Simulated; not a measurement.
# Scatterers in a linear Sb chain, part 2 of 6

Which defect blocks the current most, and in which spin?

DFT PBE, plane waves, PAW; relaxation of a chain's period (the session's first sound run).

So far. Step 2 (Relaxation of atoms and period): The cell's length comes to 2.736 Å with no moment.

### 3. The perfect wire

This step: DFT PBE, plane waves, PAW; channels and complex bands of a perfect chain.

At the relaxed period the Bloch states of the perfect chain are found at each energy: those that move forward count the open channels, and those that decay describe how a disturbance dies away inside the wire itself. An energy step of 0.035 eV is under the 0.039 eV that the program asks for its thermal average at 300 K.

Input file input.yaml:

```yaml
crystal:
  lattice:
    - [7.5, 0.0, 0.0]
    - [0.0, 7.5, 0.0]
    - [0.0, 0.0, 2.7359192803]
  atoms:
    - { symbol: Sb, position: [0.5, 0.5, 0.0] }
kpoints:
  mp_grid: { grid: [1, 1, 30] }
scf:
  occupations: { method: fermi_dirac, width: 0.05 }
hamiltonian:
  xc: pbe
output:
  transmission:
    e_range: [-2, 2]
    de: 0.035
    kmesh: [1, 1]
    reduced_basis: true
    leads: [[0, 0]]
```

Started as:

```bash
dft run input.yaml --threads 4 --pin off --max-ram 8192MiB --backend cpu --events-out ev --progress --plain --runs-dir out
```

Numbers of over 12 decimals in the logs are rounded to 6 here.

Log:

```text
[...]
Crystal: 1 atoms, lattice volume = 153.895 Å³
Basis set: ecut = 420 eV, 3057 PW (Γ)
Bands: 12, of which v1, the nominal top of the filled ones, is band 8 counted from 1 (7 counted from 0)
Symmetry: 16 space group operations
[...]
k-points: 16 of 30
[...]
SCF iter   1: F=—  HF=-6483.326384 eV  |F-HF|=—  |Δ(HF+E_count)|=         —  Δρ=1.80e-3  dr2=9.67e-3  ethr=1.77e-3  ⟨swp⟩=6.4  Hψ=1384  notcnv=0
[...]
SCF iter   6: F=-6483.322953 eV  HF=-6483.322953 eV  |F-HF|=2.29e-10  |Δ(HF+E_count)|=   2.24e-8  Δρ=3.56e-7  dr2=1.66e-10  ethr=5.41e-10  ⟨swp⟩=3.1  Hψ=865  notcnv=0
SCF 1 converged in 6 iterations: F = -6483.322953 eV  dr2 = 1.66e-10
[...]
transmission: 4 of 24 steps passed
transmission: 8 of 24 steps passed
[...]
transmission: 24 of 24 steps passed
SCF converged after 6 iterations
Free energy (F): -6483.322953 eV
[...]
Internal energy: -6483.319641 eV  (E = F + TS)
E sigma→0 (E₀):  -6483.321297 eV
Entropy (-TS):   -0.003312 eV (-3.312 meV/atom)
Fermi energy:    -2.002983 eV
[...]
--- Band table (eV; the first three rows and the last of 16) ---
  k-point 0: bands = [... 4 lower, -30.6011, -12.3146, -3.6455, -3.6455, 1.2831, 2.6866, 3.9032, 4.5979]
  k-point 1: bands = [... 4 lower, -30.6031, -12.2920, -3.6216, -3.6216, 1.3046, 2.7084, 3.9246, 4.6203]
  k-point 2: bands = [... 4 lower, -30.6088, -12.2241, -3.5499, -3.5499, 1.3692, 2.7740, 3.9886, 4.6876]
  k-point 15: bands = [... 4 lower, -30.4899, -7.6484, -6.0399, 0.0154, 0.0154, 4.2545, 4.2545, 6.1295]
--- Transmission ---
  basis      : 497 plane waves across, 4 finite elements along
  points     : 1, standing for a mesh of 1 x 1
  filling    : by the input's occupations and mesh, since the crystals that have channels conduct as metals do. If one of these is a semiconductor, that mesh has misplaced its level
  energies   : 115 from -2.000000 to 1.990000 eV about the Fermi level, 0.035000 eV apart; the leads are filled to 0.000000 eV, and channels, transmission and decay are at -0.005000 eV
  crystal 0  : Sb1, at the sites [0, 0], period 2.7359 Å: whole cells are its period
    offset         : up to 0.0000 Å between an atom of the period and one for which it stands
    filled         : 12.3 meV under the level at which it is neutral
    channels       : 3.000000e0 a spin
    conductance    : 4.1323e14 S/m² at 300 K; may be off by some 0.0 % by where its bands' edges are placed, 0.0 % from the distance to neutral
```

The job ended after 9 s (4 threads of Arm Neoverse V1, shared host; peak memory 0.47 GiB).

This step gave:

```
energy at zero smearing                                  : -6483.3213 eV
channels at the energy nearest the Fermi level, one spin : 3
conductance of the lead as this run defines it           : 3.000 G₀
band gap                                                 : 0 eV
```

Open channels of the lead, one spin against energy, zero at the Fermi level:

```tsv
energy (eV)	open channels of the lead, one spin
-2.000	1
-1.510	3
-0.985	3
-0.495	3
-0.005	3
0.485	3
1.010	3
1.500	3
```

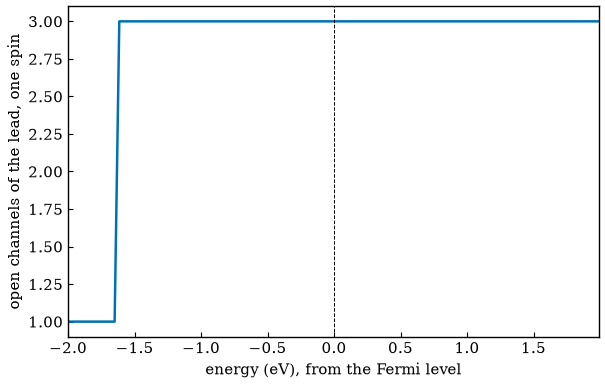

Open channels of the lead, one spin against energy.

The slowest values at each energy, most degenerate partners merged, listed up to 1.5 1/Å. Im kz of the slowest decaying states against energy, zero at the Fermi level:

```tsv
energy (eV)	decay 1 (Å⁻¹)	decay 2 (Å⁻¹)	decay 3 (Å⁻¹)	decay 4 (Å⁻¹)
-2.000	0.294	1.19	1.34	1.46
-1.510	1.14	1.29	1.42	1.43
-0.985	1.07	1.23	1.38	1.38
-0.495	1.01	1.18	1.33	1.33
-0.005	0.942	1.12	1.27	1.29
0.485	0.869	1.06	1.22	1.24
1.010	0.783	0.993	1.16	1.19
1.500	0.694	0.925	1.10	1.14
```

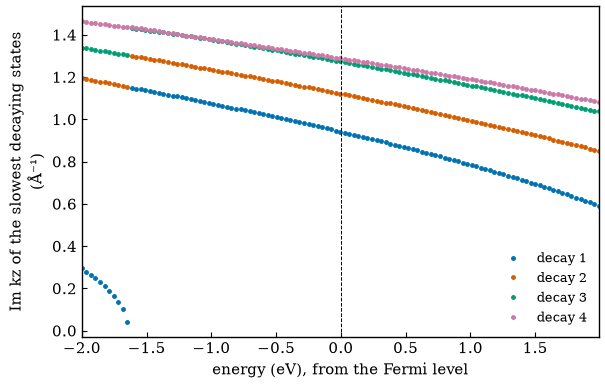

Im kz of the slowest decaying states against energy.

By hand: the program gives 4.1323 × 10^14 S/m² over the cell's cross-section of 56.25 Å² = 5.625 × 10^-19 m², so one cell conducts 2.324 × 10^-4 S. Divided by G0 = 2e²/h = 7.748 × 10^-5 S this is 3.00 G0, a resistance of 4.30 kΩ.

At the computed energy nearest the Fermi level there are 3 channels a spin, and the thermal average gives 3.00 G₀.

### 4. Relaxing the junction, 14 atoms, spin collinear, defect OH placed at the side, bridge site

This step: DFT PBE, plane waves, PAW; relaxation of a junction in a chain, ends held.

System of this step: linear Sb chain, OH placed at the side, bridge site. The cell holds 14 atoms: 12 Sb, 1 O and 1 H. Cell: a = 7.500 Å, b = 7.500 Å, c = 32.831 Å, α = 90.0°, β = 90.0°, γ = 90.0°. Regions: held atoms, 7 atoms (7 Sb); free atoms, 7 atoms (5 Sb, 1 O and 1 H). Vacuum lies along a and b. The structure's axis is c.

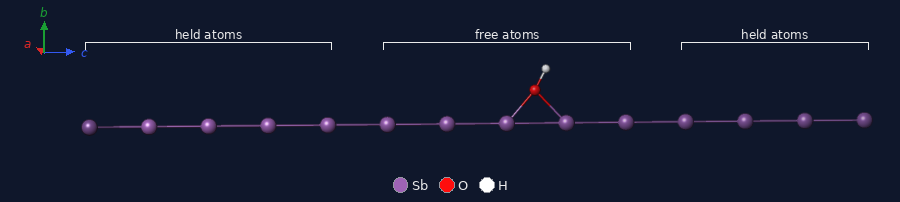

The cell of this step (antimony purple, oxygen red, hydrogen white). Some periodic images of atoms are drawn too.

7 atoms at the defect are free to relax, while 7 stay where the perfect chain has them, so that the ends still repeat as a lead.

Input file input.yaml:

```yaml
crystal:
  lattice:
    - [7.5, 0.0, 0.0]
    - [0.0, 7.5, 0.0]
    - [0.0, 0.0, 32.8310313635]
  atoms:
    - { symbol: Sb, position: [0.5, 0.5, 0.0] }
    - { symbol: Sb, position: [0.5, 0.5, 0.083333333] }
    - { symbol: Sb, position: [0.5, 0.5, 0.166666667] }
    - { symbol: Sb, position: [0.5, 0.5, 0.25] }
    - { symbol: Sb, position: [0.5, 0.5, 0.333333333] }
    - { symbol: Sb, position: [0.5, 0.5, 0.416666667] }
    - { symbol: Sb, position: [0.5, 0.5, 0.5] }
    - { symbol: Sb, position: [0.5, 0.5, 0.583333333] }
    - { symbol: Sb, position: [0.5, 0.5, 0.666666667] }
    - { symbol: Sb, position: [0.5, 0.5, 0.75] }
    - { symbol: Sb, position: [0.5, 0.5, 0.833333333] }
    - { symbol: Sb, position: [0.5, 0.5, 0.916666667] }
    - { symbol: O, position: [0.5, 0.701463929, 0.539374334], spin: 0.3 }
    - { symbol: H, position: [0.5, 0.830797263, 0.554603828] }
magnetization:
  spin_polarized: true
kpoints:
  mp_grid: { grid: [1, 1, 2] }
scf:
  occupations: { method: fermi_dirac, width: 0.05 }
hamiltonian:
  xc: pbe
relax:
  constraints: [{ sites: [0, 1, 2, 3, 9, 10, 11] }]
  f_tol: 0.03
  max_steps: 40
```

Log:

```text
Engine: dft, aarch64-unknown-linux-gnu
Pseudopotentials: kind: paw
Pseudopotential: Sb, paw, valence charge 15, recommended cutoff 420 eV (normal), Sb.paw
Pseudopotential: O, paw, valence charge 6, recommended cutoff 420 eV (normal), O.paw
Pseudopotential: H, paw, valence charge 1, recommended cutoff 420 eV (normal), H.paw
Functional definition: PBE
  parameter kappa = 0.804
  parameter beta = 0.066725
  exchange = pbe_x(kappa = kappa, mu = beta*pi^2/3)
  correlation = pbe_c(beta = beta)
Crystal: 14 atoms, lattice volume = 1846.746 Å³
Basis set: ecut = 420 eV, 36157 PW (Γ), exchange–correlation on 108×108×450 points (8 copies of the dense FFT grid, shifted against one another)
Bands: 113, of which v1, the nominal top of the filled ones, is band 94 counted from 1 (93 counted from 0)
Symmetry: 2 space group operations
Space group: Pm (ITA 6), of the structure as read, at distance tolerance 1.2e-4 Å
Magnetic group: BNS 6.18 (UNI 25), of the structure as read, at distance tolerance 1.2e-4 Å
k-points: 2
Non-local potential: Sb, projectors of the file, l = 0: 2, l = 1: 2, l = 2: 2, l = 3: 2
Non-local potential: O, projectors of the file, l = 0: 2, l = 1: 2, l = 2: 1
Non-local potential: H, projectors of the file, l = 0: 2, l = 1: 1
PAW form: soft (Blöchl's): semilocal exchange-correlation on the pseudo side does not see the compensation charge
PAW one-centre angular grid: Sb, 590 points (default); XC on 64 Gauss nodes
PAW one-centre angular grid: O, 110 points (default); XC on 64 Gauss nodes
PAW one-centre angular grid: H, 110 points (default); XC on 64 Gauss nodes
Initial density: superposition of atomic densities (neutral atoms: chi_scale 0, normalization atom)
Starting moments: Σ|m| = 0.3 μB on 1 of 14 sites
Initial wavefunctions: pseudopotential atomic-orbital guess
Functional: x = pbe(κ = 0.804, μ = 0.219515), c = pbe(β = 0.066725)
SCF iter   1: F=—  HF=-78383.238612 eV  |F-HF|=—  |Δ(HF+E_count)|=         —  Δρ=1.06e-2 (↑7.53e-3 ↓1.06e-2)  dr2=7.62e0  dr2_m=5.96e-2  M=0.025 μB ∫|m|=0.078 μB  β_m=0.30  ethr=3.10e-3  ⟨swp⟩=7.0  Hψ=1748  notcnv=0  defer=7
preconditioner: auto → LDOS  [metal: Δε(μ)=0.093 eV  Ē_g=6.581 eV  σ=0.050 eV  W_gap=0.41  n_scr=182 (ndim 8)  ℏωp=6.9 eV  f_vac=0.626  D(μ)=11.97/eV (n_scr^D=38)]
spin=Collinear: LDOS preconditioning applied to the charge; magnetization (m = ρ↑ − ρ↓) channel mixes plain (no charge-response kernel on spin).
SCF iter   2: F=—  HF=-78381.989997 eV  |F-HF|=—  |Δ(HF+E_count)|=    1.25e0  Δρ=6.40e-3 (↑4.40e-3 ↓6.40e-3)  dr2=2.91e0  dr2_m=3.01e-2  M=0.021 μB ∫|m|=0.068 μB  β_m=0.30  ethr=3.10e-3  ⟨swp⟩=2.0  Hψ=706  notcnv=0  defer=26
[...]
relax step  40: F+E_penalty+E_count = -78385.68058153 eV  Δ(F+E_penalty+E_count) = -5.358e-2 eV  max|allowed force component| = 2.053e-1 eV/Å  Δτ_max = 0.1963 Å  (30 SCF iters, accepted)
Step failed. What follows is not a result of the run: it is the report of the last solve that finished, which converged after 30 SCF iterations.
Magnetization: -0.0003 μB (93.4998 up, 93.5002 down)
Absolute magnetization: 0.0007 μB (∫|ρ↑−ρ↓|, with the PAW one-centre terms)
Spin contamination: 0.0000 ħ² per cell (⟨S²⟩ above its minimum at these occupations)
Per-site moments (μB) at R_I (Å): [(6.973763566579535e-7, 1.128567), (-9.165338215873313e-7, 1.128567), (-3.1993507967433236e-5, 1.128567), (2.225208607534649e-5, 1.128567), (-5.397555515500256e-5, 1.162728), (2.2421432992846338e-5, 1.121659), (-5.705118543295265e-6, 1.121659), (-5.858284854507233e-6, 0.836642), (7.937272009020782e-6, 1.124472), (-3.967945454809442e-5, 1.128567), (1.9568014260190806e-5, 1.128567), (-3.259992297386337e-5, 1.128567), (-2.7364498845833358e-6, 0.401391), (2.1550371092904864e-8, 0.401391)]
Free energy (F): -78385.680582 eV
Harris-Foulkes:  -78385.680582 eV  (|F-HF|=2.33e-10)
Internal energy: -78385.574132 eV  (E = F + TS)
E sigma→0 (E₀):  -78385.627357 eV
Entropy (-TS):   -0.106450 eV (-7.604 meV/atom)
Fermi energy:    -1.627469 eV
--- Per-component energies (eV) ---
  E_band       = -4115.899632
  E_kinetic    = 2651.950649
  E_local      = -43776.120747  (includes V_loc(G=0)·N_el)
  E_nonlocal   = 4392.264328
  E_hartree    = 19905.600738
  E_xc         = -1725.316495
  E_vxc        = -1233.827805  (∫ρ·V_xc dr)
  E_paw        = -55057.951127  (= ΣΔE_a)
  E_vpaw       = -5961.368859  (= ΣTr[D̂ρ^β])
  E_aug_tail   = 0.001156  (compensation charges beyond the density's cutoff)
  E_ewald      = -4776.002634
  E_smearing   = -0.106450  (= −TS)
  E_closure    = -0.000000  (closes the sum)
  Σ components = -78385.680582   (vs F -78385.680582, Δ=0.00e0)
--- Forces (eV/Å), atoms counted from 1 ---
  atom   1  Sb     0.00000000     0.22712547    -0.29560168
  atom   2  Sb     0.00000000    -0.21608954    -0.08791307
  atom   3  Sb     0.00000000     0.17952941     0.59138470
  atom   4  Sb     0.00000000    -0.16448092    -0.21973836
  atom   5  Sb     0.00000000    -0.03608873    -0.20529427
  atom   6  Sb     0.00000000     0.03045090    -0.01523656
  atom   7  Sb     0.00000000     0.09273771    -0.05597926
  atom   8  Sb     0.00000000     0.00573775    -0.00934148
  atom   9  Sb     0.00000000    -0.01354597    -0.00118966
  atom  10  Sb     0.00000000     0.01978571     0.19076580
  atom  11  Sb     0.00000000     0.02114216    -0.36106184
  atom  12  Sb     0.00000000    -0.11128459     0.45750610
  atom  13  O      0.00000000    -0.02648403     0.02823927
  atom  14  H      0.00000000    -0.00855530    -0.01653831
  max |Σ_I F_I| component: 2.00e-5 eV/Å
End of that report.
Error: geometry relaxation did not converge after 40 steps: max|allowed force component| = 2.05e-1 eV/Å (threshold 3.0e-2). Raise `relax.max_steps` over both its present limit and 40, loosen `relax.f_tol`, or start from a geometry closer to equilibrium. Where this run's directory can be resumed (`checkpoint.write`), a resume goes on for up to `relax.max_steps` more
[key lines of the parts left out:]
The SCF converged. Along the directions that its mixing steps explored, a Ritz value of the dielectric operator 1 − χ₀K read negative at each of the l
```

The job ended after 25 min (4 threads; peak memory 3.7 GiB).

The run stopped before the relaxation met all its tests.

The program's message: “Error: geometry relaxation did not converge after 40 steps: max|allowed force component| = 2.05e-1 eV/Å (threshold 3.0e-2). Raise `relax.max_steps` over both its present limit and 40, loosen `relax.f_ …”

[end of part 2 of 6]

[Logs are printed without paths, hosts, clocks, repeated set-up lines and the standing remarks that a program may print on its own settings, such as how far it seeks lower states.]

[Hosts, paths, dates, database ids (printed as entryN), source tags and the programs' standing remarks are cut or masked in the printed files.]
